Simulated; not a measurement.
CoF$_{3}$H$_{6}$O$_{3}$ (mer-CoF3(H2O)3) (triplet)

Input file:

```
crystal:
  periodic: [false, false, false]
  atoms:
    - {symbol: Co, position_ang: [0.157507, 0.074348, -0.017703]}
    - {symbol: F, position_ang: [0.096709, 0.355885, 1.723942]}
    - {symbol: F, position_ang: [-0.157376, -0.437145, -1.709140]}
    - {symbol: F, position_ang: [1.938435, 0.028200, -0.127611]}
    - {symbol: O, position_ang: [-1.852478, 0.183204, 0.010718]}
    - {symbol: H, position_ang: [-2.171234, -0.422647, 0.698818]}
    - {symbol: H, position_ang: [-2.013200, -0.242843, -0.852608]}
    - {symbol: O, position_ang: [0.358955, 2.227498, -0.136623]}
    - {symbol: H, position_ang: [1.324550, 2.154636, -0.244004]}
    - {symbol: H, position_ang: [0.250831, 2.296111, 0.829173]}
    - {symbol: O, position_ang: [0.366951, -2.104008, 0.186312]}
    - {symbol: H, position_ang: [1.302699, -1.983352, 0.427576]}
    - {symbol: H, position_ang: [0.397651, -2.129890, -0.788849]}
basis:
  gaussian: {orbitals: def2-TZVP, initial_orbitals: start.molden}
magnetization: {spin_polarized: true, initial_magnetization: 2}
hamiltonian: {xc: pbe0, dispersion: d4}
scf: {omitted_lower_state_checks: [starts]}
output: {orbitals: {seedname: orbitals}}
```

Run with:

```sh
dft run in.yaml --threads 4 --pin off --events-out ev --progress --plain --max-ram 8704MiB
```

Geometry: r2SCAN-D4/def2-SVP; ⟨S²⟩ = 2.09, above the pure value of 2.00.

Computed with an electronic-structure code, UKS PBE0-D4/def2-TZVP.

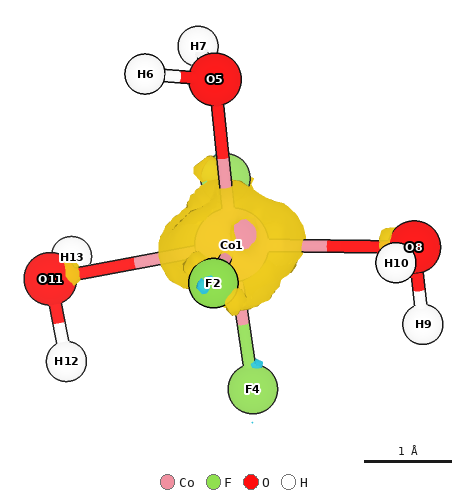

Figure 1. Isosurfaces of the spin density (α minus β) at +0.2 (yellow) and −0.2 e/Å³ (cyan), seen at a tilt.

Which atoms carry the spin?

The unpaired spin (2 electrons) lies mostly on Co1 (about 1.8), in electrons by Hirshfeld's partition.

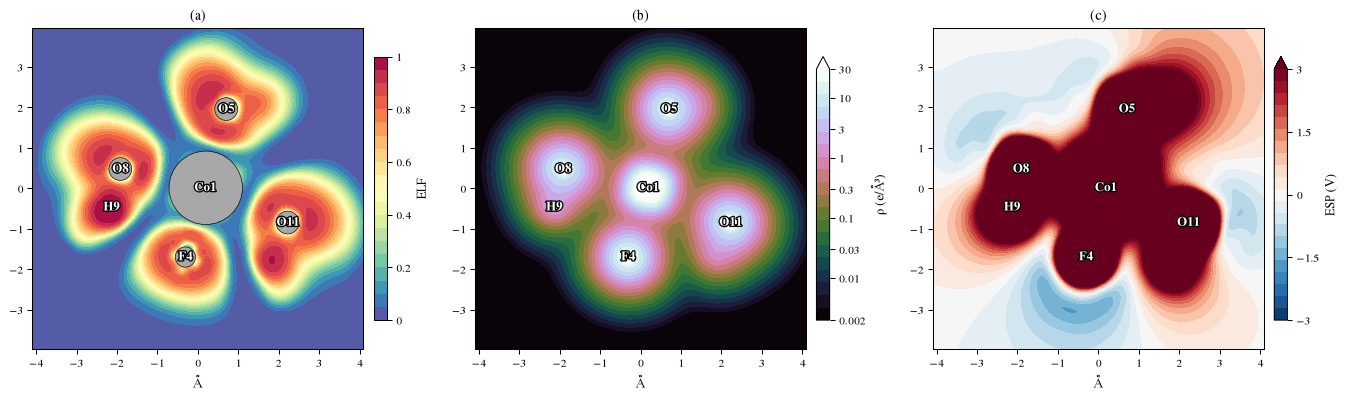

Figure 2. (a) ELF; (b) electron density; (c) electrostatic potential on the plane of atoms F4, Co1 and O11. Grey discs cover the atomic cores in the ELF map.

Read the bonding off the picture.

- The section cuts through Co, F, O and H sites.
- Co–F (1.78 Å): ρ at the midpoint is about 0.81 e/Å³; the ELF peaks at about 0.85 in the valence shell of F, 0.6 Å from its nucleus, and is about 0.15 at the midpoint.
- Co–O (2.01 Å): ρ is about 0.48 e/Å³ halfway; the ELF peaks at about 0.90 in the valence shell of O, 0.6 Å from its nucleus, and is about 0.15 at the midpoint.
- O–H (0.97 Å): ρ at the midpoint is about 3.7 e/Å³; the ELF climbs to about 1 towards the hydrogen, as it does in any bond to H: a covalent bond by its length.
- Co–O (2.17 Å): ρ at the midpoint is about 0.37 e/Å³; the ELF peaks at about 0.90 in the valence shell of O, 0.6 Å from its nucleus, and is about 0.15 at the midpoint.
- In this plane, outside the dense part of the molecule, the potential is most negative (−1.6 V) near F4.

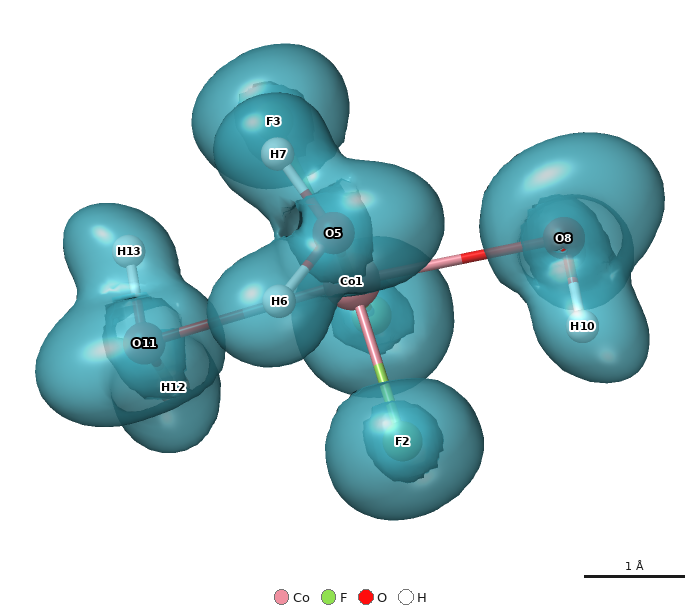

Figure 3. Isosurface of the ELF at 0.75 (cyan), seen from one side. Core shells and regions of very low density are left out.

Where are the electrons localised?

The surface consists of three regions wrapped around F (the valence shell of each) and three joined regions spread over several atoms (H, O), in which their bonds and any lone pairs are merged.


Co–F (1.77 Å): the ELF peaks at about 0.80 in the valence shell of F, 0.5 Å from its nucleus, and is about 0.20 at the midpoint.

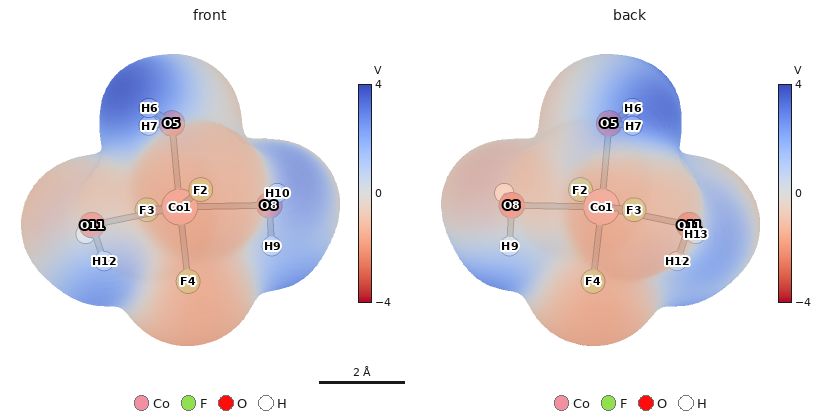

Figure 4. The molecular electrostatic potential painted on the density surface at 0.002 e/bohr³, seen from the front and from behind; the colour scale runs from red (negative) to blue (positive).

Which sites attract a positive test charge, and which a negative one?

A positive charge is drawn to the negative regions and a negative charge to the positive ones. The most negative region (about −1.5 V) lies over F2, F3 and F4, the most positive (about +3.5 V) over H6.

Cost: the PBE0-D4/def2-TZVP single point behind this (13 atoms in its input) needed 35 s of wall time on 4 threads of Intel Xeon Platinum 8488C. The host was shared with other jobs. The program was a development build.
